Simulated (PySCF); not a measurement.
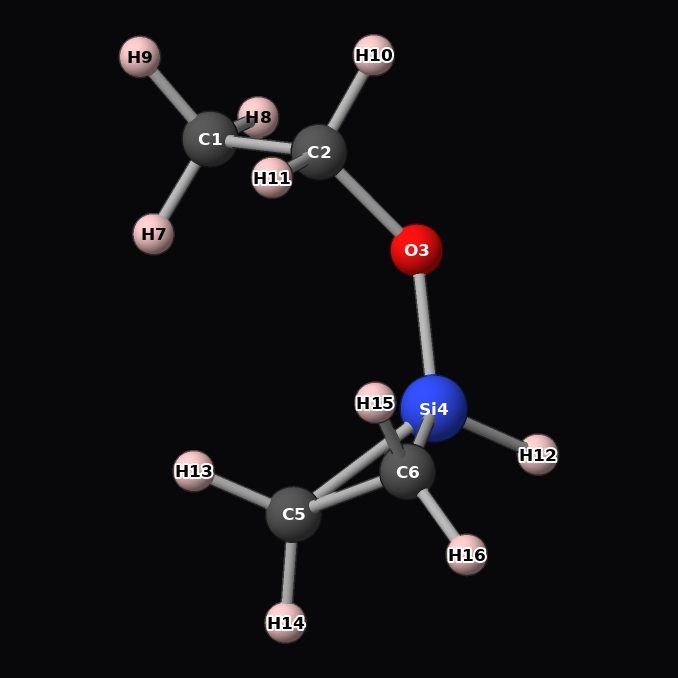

The questions are on isotropic NMR shieldings of the C atoms. Geometry: an image of a reaction path computed with GFN2-xTB, not a minimum. Method: GIAO PBE0/pcSseg-1 NMR shielding, non-relativistic, gas phase (PySCF 2.14.0).

Question: Which C atom is the most shielded (lowest chemical shift)?

Answer: C6 (191.1 ppm).

Question: Which C atom is the least shielded (highest chemical shift)?

Answer: C2 (124.8 ppm).

Question: How wide is the range of C shifts?

Answer: 66.3 ppm.

List the isotropic NMR shieldings of the C atoms.

| atom | σ (ppm) |
| --- | --- |
| C1 | 166.4 |
| C2 | 124.8 |
| C5 | 189.8 |
| C6 | 191.1 |

Run time: the PBE0/pcSseg-1 NMR shielding run behind this (16 atoms in its input) took 15 s (wall time) on one thread of Arm Neoverse V1, with a peak memory of 0.8 GiB. The host was shared with other jobs, which can slow a run.
